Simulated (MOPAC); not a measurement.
## Geometry relaxation, with input and output: CH6ClNSi (part 1 of 4)

- system: CH6ClNSi, SMILES CN[SiH2]Cl
- method: PM6-DH+, closed shell, dispersion DH+ (MOPAC 23.2.5)

The atoms were displaced at random from an optimised geometry.

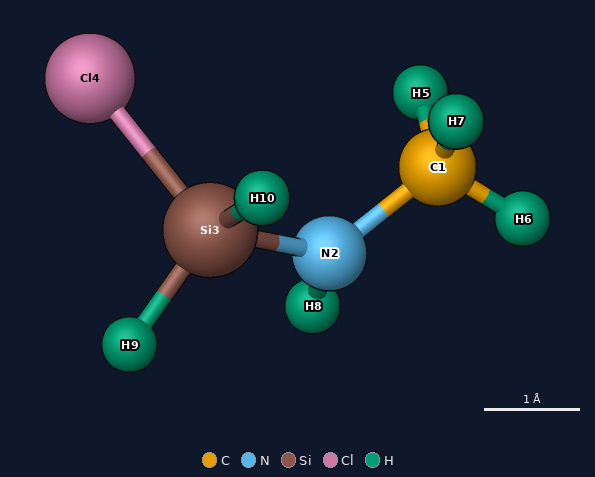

Figure 1. The structure as given in the input (ball-and-stick view, seen at a tilt; atoms are numbered from 1 in the order of the input). Bond lengths as drawn: Cl–Si 2.09 Å, C–H 1.09 Å, C–N 1.47 Å, H–N 1.03 Å, H–Si 1.48 Å and N–Si 1.66 Å.

Input (mol.mop)
```
GNORM=0.05 DISP MULLIK CYCLES=300 GRADIENTS PM6-DH+ AUX(PRECISION=6) T=10M THREADS=1
CH6ClNSi, PM6-DH+

C     -0.241028 1     1.272655 1     0.567088 1
N     -0.413892 1     0.232875 1    -0.451296 1
Si     0.477683 1    -1.165336 1    -0.543056 1
Cl     0.137058 1    -2.535499 1     1.001067 1
H     -0.829004 1     1.097336 1     1.470786 1
H     -0.495403 1     2.254114 1     0.179078 1
H      0.813086 1     1.290251 1     0.854506 1
H     -1.369851 1     0.230745 1    -0.830855 1
H      0.126520 1    -1.864529 1    -1.794650 1
H      1.915319 1    -0.833028 1    -0.443863 1
```

Launch command:
```bash
mopac mol.mop
```

Output
```
MOPAC v23.2.5
PM6-DH+ CALCULATION RESULTS

 *  PM6-DH+    - CORRECT DISPERSION AND HYDROGEN BOND TERMS USING PM6-DH+
 *  THREADS=1  - MULTI-THREADING NOT USED
 *  CYCLES=    - DO A MAXIMUM OF 300 STEPS
 *  GNORM      - EXIT WHEN GRADIENT NORM DROPS BELOW 0.050
 *  AUX        - OUTPUT AUXILIARY INFORMATION
 *  GRADIENTS  - ALL GRADIENTS TO BE PRINTED
 *  DISP       - PRINT DISPERSION AND HYDROGEN BOND ENERGIES
 *  MULLIK     - THE MULLIKEN ANALYSIS TO BE PERFORMED
GNORM=0.05 DISP MULLIK CYCLES=300 GRADIENTS PM6-DH+ AUX(PRECISION=6) T=10M THREADS=1
 CH6ClNSi, PM6-DH+

   ATOM   CHEMICAL          X               Y               Z
  NUMBER   SYMBOL      (ANGSTROMS)     (ANGSTROMS)     (ANGSTROMS)

     1       C         -0.24102800  *   1.27265500  *   0.56708800  *
     2       N         -0.41389200  *   0.23287500  *  -0.45129600  *
     3      Si          0.47768300  *  -1.16533600  *  -0.54305600  *
     4      Cl          0.13705800  *  -2.53549900  *   1.00106700  *
     5       H         -0.82900400  *   1.09733600  *   1.47078600  *
     6       H         -0.49540300  *   2.25411400  *   0.17907800  *
     7       H          0.81308600  *   1.29025100  *   0.85450600  *
     8       H         -1.36985100  *   0.23074500  *  -0.83085500  *
     9       H          0.12652000  *  -1.86452900  *  -1.79465000  *
    10       H          1.91531900  *  -0.83302800  *  -0.44386300  *

          CARTESIAN COORDINATES

    NO.       ATOM           X           Y           Z

     1         C         -0.2410      1.2727      0.5671
     2         N         -0.4139      0.2329     -0.4513
     3        Si          0.4777     -1.1653     -0.5431
     4        Cl          0.1371     -2.5355      1.0011
     5         H         -0.8290      1.0973      1.4708
     6         H         -0.4954      2.2541      0.1791
     7         H          0.8131      1.2903      0.8545
     8         H         -1.3699      0.2307     -0.8309
     9         H          0.1265     -1.8645     -1.7947
    10         H          1.9153     -0.8330     -0.4439

 "Third-Generation Hydrogen-Bonding Corrections for Semiempirical QM Methods and Force Fields"

           Empirical Formula: C H6 N Si Cl  =    10 atoms

      MOLECULAR POINT GROUP   :   C1

      RHF CALCULATION, NO. OF DOUBLY OCCUPIED LEVELS = 13

          Geometry optimization using EF

          *********************************************
          *                                           *
          *                 WARNING                   *
          *                                           *
          *********************************************

          Dispersion parameters missing for Silicon

          *********************************************
          *                                           *
          *              END OF WARNING               *
          *                                           *
          *********************************************

          DIAGONAL MATRIX USED AS START HESSIAN
```

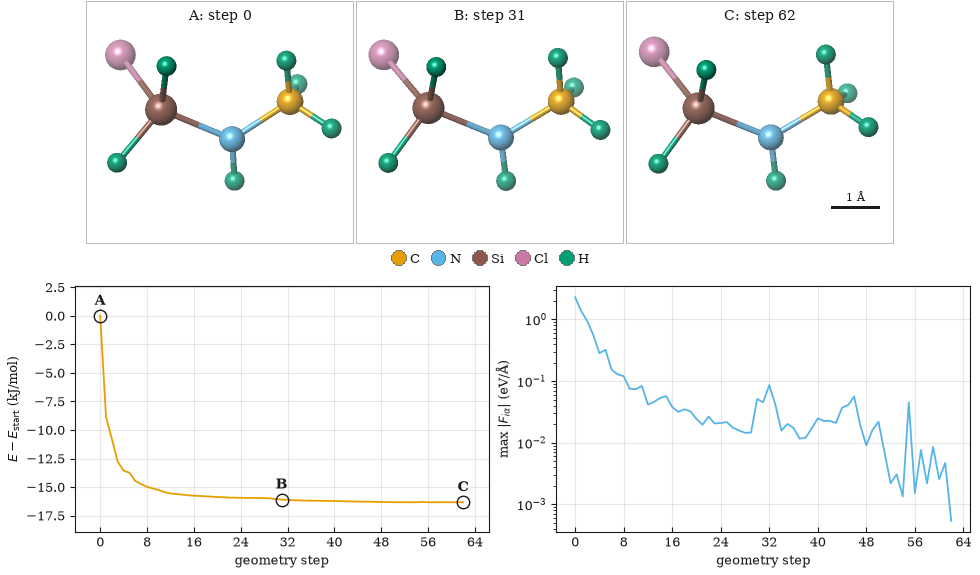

Figure 2. Frames of the relaxation (ball-and-stick view, seen on its broad side) above the curves, on which the letters mark them (steps are counted from 0).

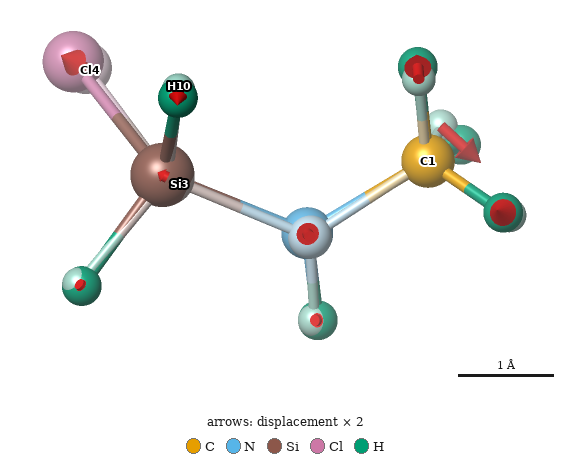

Figure 3. Start (faint) and end (solid) with the displacements as red arrows, magnified 2 times (ball-and-stick view, seen on its broad side). The two geometries are laid on each other by the best rigid fit. After 62 geometry steps the energy has fallen by 16.3 kJ/mol. Largest force component: 2.3 eV/Å at the start, 0.00054 eV/Å at the end. H5 moves most after the best rigid fit: 0.29 Å. By element the largest moves are H 0.29 Å, Cl 0.21 Å, N 0.14 Å, Si 0.06 Å, C 0.02 Å. Among the contacts that change: N2–Si3 1.661 → 1.715 Å, Si3–Cl4 2.092 → 2.044 Å, Si3–H10 1.479 → 1.458 Å, C1–N2 1.466 → 1.482 Å. Among the angles that change: Si3–N2–H8 118.5° → 122.7°, N2–C1–H7 107.9° → 111.6°, N2–Si3–H9 108.5° → 105.8°. (Atoms are counted from 1 in the order of the input.)

```
 CYCLE:     1 TIME:   0.008 TIME LEFT: 10.00M  GRAD.:    82.381 HEAT: -53.14662
 CYCLE:     2 TIME:   0.008 TIME LEFT: 10.00M  GRAD.:    41.285 HEAT: -55.26450
 CYCLE:     3 TIME:   0.004 TIME LEFT: 10.00M  GRAD.:    36.115 HEAT: -55.72360
 CYCLE:     4 TIME:   0.008 TIME LEFT: 10.00M  GRAD.:    24.309 HEAT: -56.19983
 CYCLE:     5 TIME:   0.008 TIME LEFT: 10.00M  GRAD.:    13.128 HEAT: -56.38573
 CYCLE:     6 TIME:   0.004 TIME LEFT: 10.00M  GRAD.:    16.638 HEAT: -56.43099
 CYCLE:     7 TIME:   0.004 TIME LEFT: 10.00M  GRAD.:     7.176 HEAT: -56.60449
 CYCLE:     8 TIME:   0.004 TIME LEFT: 10.00M  GRAD.:     6.999 HEAT: -56.66806
 CYCLE:     9 TIME:   0.004 TIME LEFT: 10.00M  GRAD.:     5.914 HEAT: -56.72542
 CYCLE:    10 TIME:   0.004 TIME LEFT: 10.00M  GRAD.:     3.826 HEAT: -56.76019
 CYCLE:    11 TIME:   0.008 TIME LEFT: 10.00M  GRAD.:     4.325 HEAT: -56.79350
 CYCLE:    12 TIME:   0.004 TIME LEFT: 10.00M  GRAD.:     3.903 HEAT: -56.83464
 CYCLE:    13 TIME:   0.004 TIME LEFT: 10.00M  GRAD.:     2.216 HEAT: -56.86705
 CYCLE:    14 TIME:   0.004 TIME LEFT: 10.00M  GRAD.:     2.156 HEAT: -56.87498
 CYCLE:    15 TIME:   0.004 TIME LEFT: 10.00M  GRAD.:     2.599 HEAT: -56.88957
 CYCLE:    16 TIME:   0.004 TIME LEFT: 10.00M  GRAD.:     2.521 HEAT: -56.90171
 CYCLE:    17 TIME:   0.004 TIME LEFT: 10.00M  GRAD.:     1.596 HEAT: -56.91176
 CYCLE:    18 TIME:   0.004 TIME LEFT: 10.00M  GRAD.:     1.392 HEAT: -56.91647
 CYCLE:    19 TIME:   0.004 TIME LEFT: 10.00M  GRAD.:     1.411 HEAT: -56.92518
 CYCLE:    20 TIME:   0.004 TIME LEFT: 10.00M  GRAD.:     1.256 HEAT: -56.93033
 CYCLE:    21 TIME:   0.004 TIME LEFT: 10.00M  GRAD.:     1.330 HEAT: -56.93942
 CYCLE:    22 TIME:   0.004 TIME LEFT: 10.00M  GRAD.:     1.253 HEAT: -56.94210
 CYCLE:    23 TIME:   0.004 TIME LEFT: 10.00M  GRAD.:     1.631 HEAT: -56.95061
 CYCLE:    24 TIME:   0.004 TIME LEFT: 10.00M  GRAD.:     1.196 HEAT: -56.95277
 CYCLE:    25 TIME:   0.004 TIME LEFT: 10.00M  GRAD.:     0.955 HEAT: -56.95545
 CYCLE:    26 TIME:   0.008 TIME LEFT: 10.00M  GRAD.:     0.931 HEAT: -56.95716
 CYCLE:    27 TIME:   0.004 TIME LEFT: 10.00M  GRAD.:     0.882 HEAT: -56.95746
 CYCLE:    28 TIME:   0.004 TIME LEFT: 10.00M  GRAD.:     0.726 HEAT: -56.95890
 CYCLE:    29 TIME:   0.004 TIME LEFT: 10.00M  GRAD.:     0.699 HEAT: -56.96246
 CYCLE:    30 TIME:   0.004 TIME LEFT: 10.00M  GRAD.:     0.911 HEAT: -56.96642
 CYCLE:    31 TIME:   0.004 TIME LEFT: 10.00M  GRAD.:     2.289 HEAT: -56.98389
 CYCLE:    32 TIME:   0.004 TIME LEFT: 10.00M  GRAD.:     1.931 HEAT: -56.99246
 CYCLE:    33 TIME:   0.008 TIME LEFT: 10.00M  GRAD.:     4.359 HEAT: -56.99730
 CYCLE:    34 TIME:   0.004 TIME LEFT: 10.00M  GRAD.:     1.625 HEAT: -57.00580
 CYCLE:    35 TIME:   0.004 TIME LEFT: 10.00M  GRAD.:     0.671 HEAT: -57.01011
 CYCLE:    36 TIME:   0.004 TIME LEFT: 10.00M  GRAD.:     0.818 HEAT: -57.01294
 CYCLE:    37 TIME:   0.004 TIME LEFT: 10.00M  GRAD.:     0.853 HEAT: -57.01584
 CYCLE:    38 TIME:   0.004 TIME LEFT: 10.00M  GRAD.:     0.578 HEAT: -57.01723
 CYCLE:    39 TIME:   0.004 TIME LEFT: 10.00M  GRAD.:     0.498 HEAT: -57.01894
 CYCLE:    40 TIME:   0.008 TIME LEFT: 10.00M  GRAD.:     0.586 HEAT: -57.02011
 CYCLE:    41 TIME:   0.004 TIME LEFT: 10.00M  GRAD.:     0.838 HEAT: -57.02270
 CYCLE:    42 TIME:   0.004 TIME LEFT: 10.00M  GRAD.:     0.845 HEAT: -57.02460
 CYCLE:    43 TIME:   0.004 TIME LEFT: 10.00M  GRAD.:     1.125 HEAT: -57.02918
 CYCLE:    44 TIME:   0.004 TIME LEFT: 10.00M  GRAD.:     1.121 HEAT: -57.03125
 CYCLE:    45 TIME:   0.004 TIME LEFT: 10.00M  GRAD.:     1.433 HEAT: -57.03453
 CYCLE:    46 TIME:   0.004 TIME LEFT: 10.00M  GRAD.:     1.496 HEAT: -57.03674
 CYCLE:    47 TIME:   0.004 TIME LEFT: 10.00M  GRAD.:     2.470 HEAT: -57.03623
 CYCLE:    48 TIME:   0.008 TIME LEFT: 10.00M  GRAD.:     0.921 HEAT: -57.04025
 CYCLE:    49 TIME:   0.004 TIME LEFT: 10.00M  GRAD.:     0.496 HEAT: -57.04312
 CYCLE:    50 TIME:   0.004 TIME LEFT: 10.00M  GRAD.:     0.734 HEAT: -57.04509
 CYCLE:    51 TIME:   0.004 TIME LEFT: 10.00M  GRAD.:     0.997 HEAT: -57.04674
 CYCLE:    52 TIME:   0.004 TIME LEFT: 10.00M  GRAD.:     0.310 HEAT: -57.04763
 CYCLE:    53 TIME:   0.004 TIME LEFT: 10.00M  GRAD.:     0.101 HEAT: -57.04795
 CYCLE:    54 TIME:   0.004 TIME LEFT: 10.00M  GRAD.:     0.137 HEAT: -57.04847
 CYCLE:    55 TIME:   0.004 TIME LEFT: 10.00M  GRAD.:     0.069 HEAT: -57.04847
 CYCLE:    56 TIME:   0.012 TIME LEFT: 10.00M  GRAD.:     2.075 HEAT: -57.04366
 CYCLE:    57 TIME:   0.004 TIME LEFT: 10.00M  GRAD.:     0.088 HEAT: -57.04848
 CYCLE:    58 TIME:   0.004 TIME LEFT: 10.00M  GRAD.:     0.342 HEAT: -57.04859
 CYCLE:    59 TIME:   0.004 TIME LEFT: 10.00M  GRAD.:     0.103 HEAT: -57.04863
 CYCLE:    60 TIME:   0.004 TIME LEFT: 10.00M  GRAD.:     0.394 HEAT: -57.04814
 CYCLE:    61 TIME:   0.004 TIME LEFT: 10.00M  GRAD.:     0.120 HEAT: -57.04847
 CYCLE:    62 TIME:   0.004 TIME LEFT: 10.00M  GRAD.:     0.211 HEAT: -57.04868
 CYCLE:    63 TIME:   0.004 TIME LEFT: 10.00M  GRAD.:     0.018 HEAT: -57.04858

     GRADIENT =  0.01769 IS LESS THAN CUTOFF =  0.05000

 -------------------------------------------------------------------------------
 GNORM=0.05 DISP MULLIK CYCLES=300 GRADIENTS PM6-DH+ AUX(PRECISION=6) T=10M THREADS=1
 CH6ClNSi, PM6-DH+

     GEOMETRY OPTIMISED USING EIGENVECTOR FOLLOWING (EF).
     SCF FIELD WAS ACHIEVED

                              PM6-DH+ CALCULATION

          FINAL HEAT OF FORMATION =        -57.04858 KCAL/MOL =    -238.69125 KJ/MOL

          TOTAL ENERGY            =     -16447.43267 KCAL/MOL = ELECTRONIC ENERGY + CORE-CORE REPULSION
          ENERGY OF ATOMS         =      16391.35787 KCAL/MOL
                              SUM =        -56.07480 KCAL/MOL
          DISPERSION ENERGY       =         -0.51527 KCAL/MOL
          MM CORRECTION FOR >N-   =         -0.45851 KCAL/MOL
                              SUM =        -57.04858 KCAL/MOL = FINAL HEAT OF FORMATION

          TOTAL ENERGY            =       -713.22818 EV
          ELECTRONIC ENERGY       =      -2179.46362 EV
          CORE-CORE REPULSION     =       1466.23544 EV
          COSMO AREA              =        127.84 SQUARE ANGSTROMS
          COSMO VOLUME            =        117.57 CUBIC ANGSTROMS

          GRADIENT NORM           =          0.01769          =       0.00559 PER ATOM
          IONIZATION POTENTIAL    =          9.813552 EV
          HOMO LUMO ENERGIES (EV) =         -9.814  0.289
          NO. OF FILLED LEVELS    =         13
          MOLECULAR WEIGHT        =         95.6036         POINT GROUP:  C1

          MOLECULAR DIMENSIONS (Angstroms)

            Atom       Atom       Distance
            H     6   Cl     4     4.99663
            H     5    H     9     3.77229
            H     8    H    10     3.10689

          SCF CALCULATIONS        =         68

          WALL-CLOCK TIME         =      0.305 SECONDS
          COMPUTATION TIME        =      0.305 SECONDS

       FINAL  POINT  AND  DERIVATIVES

   PARAMETER     ATOM    TYPE            VALUE        GRADIENT
      1          1  C    CARTESIAN X    -0.239627     -0.002255  KCAL/ANGSTROM
      2          1  C    CARTESIAN Y     1.335432      0.003150  KCAL/ANGSTROM
      3          1  C    CARTESIAN Z     0.555252      0.000480  KCAL/ANGSTROM
      4          2  N    CARTESIAN X    -0.486048     -0.005636  KCAL/ANGSTROM
      5          2  N    CARTESIAN Y     0.210246     -0.001067  KCAL/ANGSTROM
      6          2  N    CARTESIAN Z    -0.376645      0.002150  KCAL/ANGSTROM
      7          3 Si    CARTESIAN X     0.474594     -0.001972  KCAL/ANGSTROM
      8          3 Si    CARTESIAN Y    -1.203309      0.002688  KCAL/ANGSTROM
      9          3 Si    CARTESIAN Z    -0.517471     -0.001519  KCAL/ANGSTROM
     10          4 Cl    CARTESIAN X     0.199254      0.012468  KCAL/ANGSTROM
     11          4 Cl    CARTESIAN Y    -2.590179      0.000292  KCAL/ANGSTROM
     12          4 Cl    CARTESIAN Z     0.958800      0.000367  KCAL/ANGSTROM
     13          5  H    CARTESIAN X    -1.018262      0.002058  KCAL/ANGSTROM
     14          5  H    CARTESIAN Y     1.388945      0.001275  KCAL/ANGSTROM
     15          5  H    CARTESIAN Z     1.337290     -0.003745  KCAL/ANGSTROM
     16          6  H    CARTESIAN X    -0.226009      0.003632  KCAL/ANGSTROM
     17          6  H    CARTESIAN Y     2.297498     -0.003749  KCAL/ANGSTROM
     18          6  H    CARTESIAN Z     0.012206      0.001484  KCAL/ANGSTROM
     19          7  H    CARTESIAN X     0.736345     -0.003946  KCAL/ANGSTROM
     20          7  H    CARTESIAN Y     1.234282     -0.000149  KCAL/ANGSTROM
     21          7  H    CARTESIAN Z     1.065928     -0.000301  KCAL/ANGSTROM
     22          8  H    CARTESIAN X    -1.387168     -0.003890  KCAL/ANGSTROM
     23          8  H    CARTESIAN Y     0.314584      0.000088  KCAL/ANGSTROM
     24          8  H    CARTESIAN Z    -0.849053      0.000276  KCAL/ANGSTROM
     25          9  H    CARTESIAN X     0.080698     -0.002051  KCAL/ANGSTROM
     26          9  H    CARTESIAN Y    -1.827290     -0.000725  KCAL/ANGSTROM
     27          9  H    CARTESIAN Z    -1.777015      0.000471  KCAL/ANGSTROM
     28         10  H    CARTESIAN X     1.886637      0.001590  KCAL/ANGSTROM
     29         10  H    CARTESIAN Y    -0.840733     -0.001806  KCAL/ANGSTROM
     30         10  H    CARTESIAN Z    -0.476162      0.000335  KCAL/ANGSTROM

   ATOM   CHEMICAL          X               Y               Z
  NUMBER   SYMBOL      (ANGSTROMS)     (ANGSTROMS)     (ANGSTROMS)

     1       C         -0.23962680  *   1.33543227  *   0.55525203  *
     2       N         -0.48604770  *   0.21024566  *  -0.37664491  *
     3      Si          0.47459442  *  -1.20330868  *  -0.51747084  *
     4      Cl          0.19925444  *  -2.59017943  *   0.95880014  *
     5       H         -1.01826191  *   1.38894462  *   1.33728982  *
     6       H         -0.22600908  *   2.29749802  *   0.01220586  *
     7       H          0.73634542  *   1.23428222  *   1.06592753  *
     8       H         -1.38716766  *   0.31458388  *  -0.84905296  *
     9       H          0.08069798  *  -1.82728956  *  -1.77701502  *
    10       H          1.88663674  *  -0.84073252  *  -0.47616221  *

                             CARTESIAN COORDINATES

   1    C       -0.239626799     1.335432274     0.555252030
   2    N       -0.486047697     0.210245658    -0.376644912
   3   Si        0.474594416    -1.203308680    -0.517470841
   4   Cl        0.199254437    -2.590179427     0.958800137
   5    H       -1.018261907     1.388944617     1.337289825
   6    H       -0.226009076     2.297498021     0.012205861
   7    H        0.736345417     1.234282218     1.065927528
   8    H       -1.387167661     0.314583875    -0.849052961
   9    H        0.080697984    -1.827289557    -1.777015015
  10    H        1.886636736    -0.840732516    -0.476162209

           Empirical Formula: C H6 N Si Cl  =    10 atoms

      MOLECULAR POINT GROUP   :   C1

                  EIGENVALUES
 -30.98442 -26.03509 -23.96122 -18.68414 -16.58145 -15.09734 -14.59787 -12.80071
 -12.48505 -12.24806 -11.39584 -10.57661  -9.81355   0.28907   0.32941   1.19386
   1.24752   1.26005   2.21047   2.68580   4.39142   4.81280   4.93920   5.12074
   5.16719   5.85696   6.40551  89.93318  90.02669  90.03206  90.33790  90.33804
```
